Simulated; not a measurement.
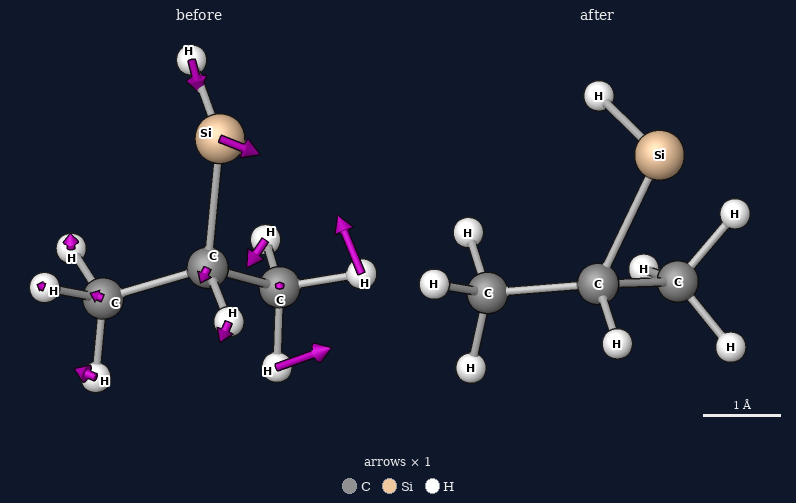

The structure of C$_{3}$H$_{8}$Si (coarse preliminary run) before (left) and after (right) a relaxation, at one scale. The purple arrows give the displacements, at their true length.

A ball-and-stick model, seen at a tilt.

The start comes from a force field.

Computed with an electronic-structure code, RKS PBE-D4/def2-SVP.

Input
```yaml
crystal:
  periodic: [false, false, false]
  atoms:
    - {symbol: C, position_ang: [-0.111600, 0.794300, -1.016800]}
    - {symbol: C, position_ang: [-0.036500, -0.497900, -0.282800]}
    - {symbol: C, position_ang: [0.873000, -0.324100, 0.906100]}
    - {symbol: Si, position_ang: [-1.636500, -1.236800, 0.182400]}
    - {symbol: H, position_ang: [-0.769100, 0.726400, -1.950000]}
    - {symbol: H, position_ang: [-0.621900, 1.626000, -0.402100]}
    - {symbol: H, position_ang: [0.852000, 1.207100, -1.334500]}
    - {symbol: H, position_ang: [0.476500, -1.194100, -0.974100]}
    - {symbol: H, position_ang: [0.504500, 0.400600, 1.693200]}
    - {symbol: H, position_ang: [1.072600, -1.277800, 1.458200]}
    - {symbol: H, position_ang: [1.874000, 0.048000, 0.618600]}
    - {symbol: H, position_ang: [-2.399900, -0.326800, 1.135900]}
basis:
  gaussian: {orbitals: def2-SVP}
hamiltonian: {xc: pbe, dispersion: d4}
relax: {f_tol: 0.03, max_steps: 200}
```

What changed between the two?

Answer. The atom that moves furthest after the best rigid fit is H11 (0.87 Å). Largest moves by element: H 0.87 Å, Si 0.60 Å, C 0.24 Å. Among the contacts that change: Si4–H10 2.995 → 1.955 Å, C3–Si4 2.767 → 2.329 Å, C2–Si4 1.823 → 1.936 Å, C3–H10 1.120 → 1.169 Å. Bond angles that change, for instance: C3–C2–Si4 112.0° → 83.4°, C2–Si4–H12 110.9° → 92.6°, C1–C2–Si4 115.7° → 122.6°. Among other motions, groups turn about C2–C3 by about 50°. The energy falls by 0.598 eV in 15 accepted moves (17 points after the start). Largest force component: 2.4 eV/Å at the start, 0.011 eV/Å at the end. The line search rejected the trial steps at points 7, 16 of the run, counted from 0. The run took about 60 core-seconds on a shared host.
